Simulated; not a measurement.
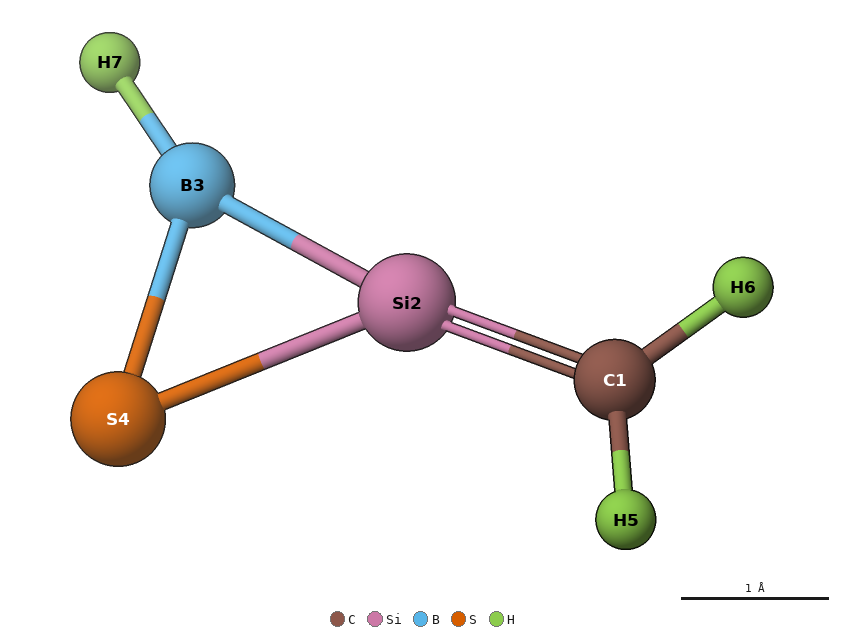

Computed geometry: PBE0-D4/def2-TZVP optimisation. No frequency run is at hand to confirm it as a minimum.

Give these bond angles: Si2–C1–H5, Si2–C1–H6, H5–C1–H6, C1–Si2–B3, C1–Si2–S4, B3–Si2–S4, Si2–B3–S4, Si2–B3–H7, S4–B3–H7, Si2–S4–B3.

| angle | degrees |
| --- | --- |
| Si2–C1–H5 | 122.8 |
| Si2–C1–H6 | 119.5 |
| H5–C1–H6 | 117.6 |
| C1–Si2–B3 | 172.4 |
| C1–Si2–S4 | 135.6 |
| B3–Si2–S4 | 52.0 |
| Si2–B3–S4 | 71.1 |
| Si2–B3–H7 | 156.1 |
| S4–B3–H7 | 132.9 |
| Si2–S4–B3 | 56.9 |

The PBE0-D4/def2-TZVP relaxation behind this (7 atoms in its input) took 40 s on 2 threads of Arm Neoverse V2. The host was shared with other jobs. The program was a development build.
